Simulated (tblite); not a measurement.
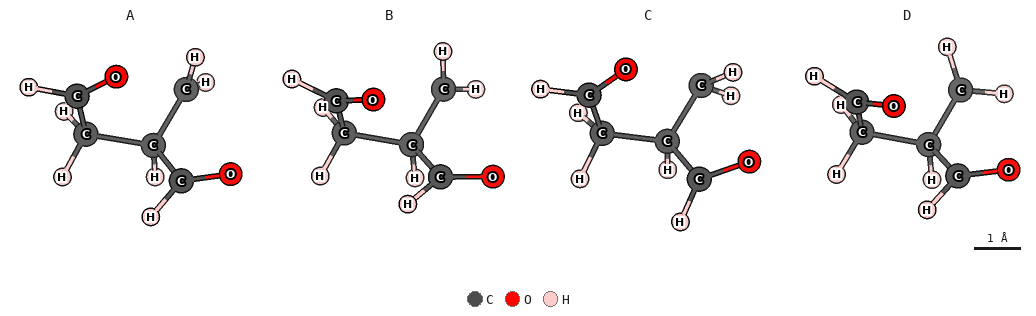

4 geometries from one relaxation of C5H7O2 (multiplicity 2), in shuffled order. Style: ball-and-stick. Shown at a tilt.

Computed with GFN2-xTB geometry optimisation, gas phase (tblite 0.8.0). 

> Put them in the order of the run, from the start to the converged end.

C, A, B, D. They are steps 0, 32, 60, 97, at +92.3 kJ/mol, +9.23 kJ/mol, +3.57 kJ/mol relative to the last. The atom that moves furthest after the best rigid fit is an H atom (1.29 Å). Largest moves by element: H 1.29 Å, O 0.87 Å, C 0.26 Å. Near-neighbour distances that change, for instance: C–O 1.254 → 1.191 Å, C–H 1.132 → 1.072 Å, C–C 1.489 → 1.548 Å, C–H 1.141 → 1.101 Å. Among the angles between lasting bonds that change: H–C–H 105.3° → 118.2°, C–C–H 107.9° → 119.5°, C–C–H 121.6° → 111.5°. Groups turn about C–C by about 25°. After 97 geometry steps the energy has fallen by 92.3 kJ/mol. Cost: 0.53 s on 1 thread of Arm Neoverse V1, on a shared host.
